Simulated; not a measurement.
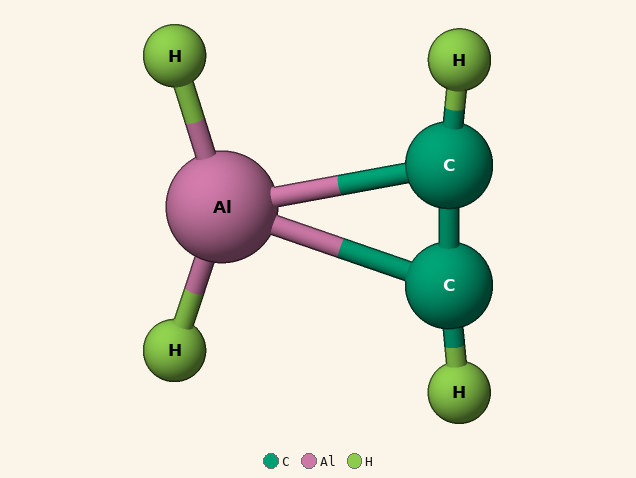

(Drawn from a calculation with the program.)

Ball-and-stick drawing of a structure.

Charge +1, singlet.

Question: What is the molecular formula?

Answer: C2H4Al(+), 7 atoms: 2 carbon, 4 hydrogen and 1 aluminium.

Question: How many bonds of each kind are drawn?

Answer: 2 C–Al, 2 C–H, 2 Al–H, 1 C–C. Sticks follow a distance rule.

Question: How many sets of symmetry-equivalent atoms are there?

Answer: 4: 2 C, 1 Al, 2 H, 2 H.

Question: Which point group does it belong to?

Answer: C2v.

Run time: the PBE-D4/def2-TZVPP run behind this (7 atoms in its input) needed 1.5 s on 2 threads of Arm Neoverse V1. The host was shared, and the program was a development build.
